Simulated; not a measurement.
# Electron bands of PtSeS

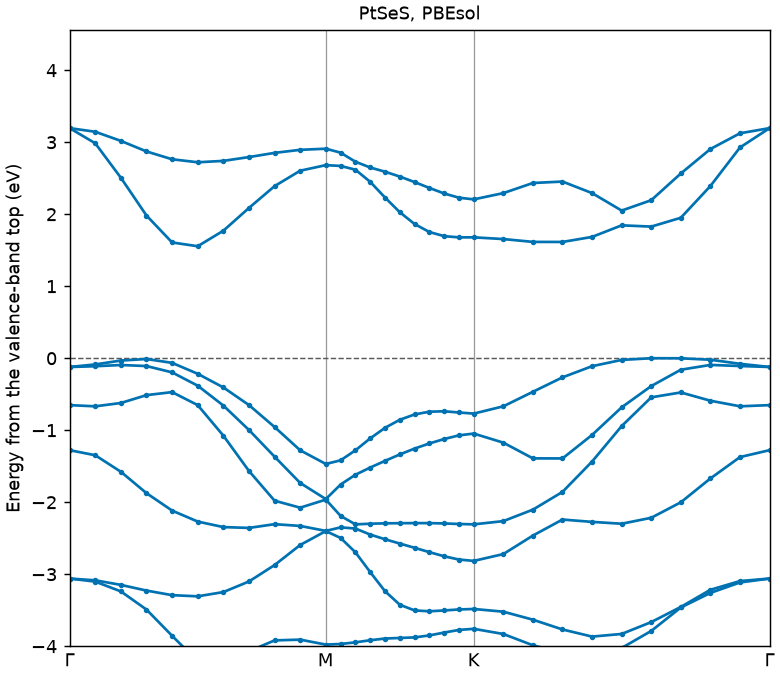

A single layer of PtSeS with a hexagonal cell, 2.5 Å from its lowest to its highest nuclei, with a = 3.587 Å in the plane. The bands below were calculated with the PBEsol functional (a plane-wave cutoff of 420 eV and 6 × 6 × 1 k-points). Dots are the computed points. Zero is the top of the valence band.

On the lines shown, the highest filled state is between Γ and K (about 40 % of the way from Γ), the lowest empty one between Γ and M (about 50 % of the way from Γ). The gap between them is 1.56 eV and indirect; the smallest vertical gap is 1.67 eV, between Γ and M (about 40 % of the way from Γ). Another maximum, between Γ and M (about 30 % of the way from Γ), lies only 11 meV lower. Gaps from PBEsol tend to fall short of measured ones, often by a third or more. Spin–orbit coupling is left out.

| point | highest filled (eV) | lowest empty (eV) | difference (eV) |
| --- | --- | --- | --- |
| Γ | −0.12 | 3.20 | 3.32 |
| M | −1.47 | 2.68 | 4.15 |
| K | −0.77 | 1.68 | 2.45 |

The run (SCF and bands, PBEsol, PtSeS, 3 atoms, k-mesh 6×6×1, cutoff 420 eV) took 5.5 s on 4 threads of Arm Neoverse V1, shared host.
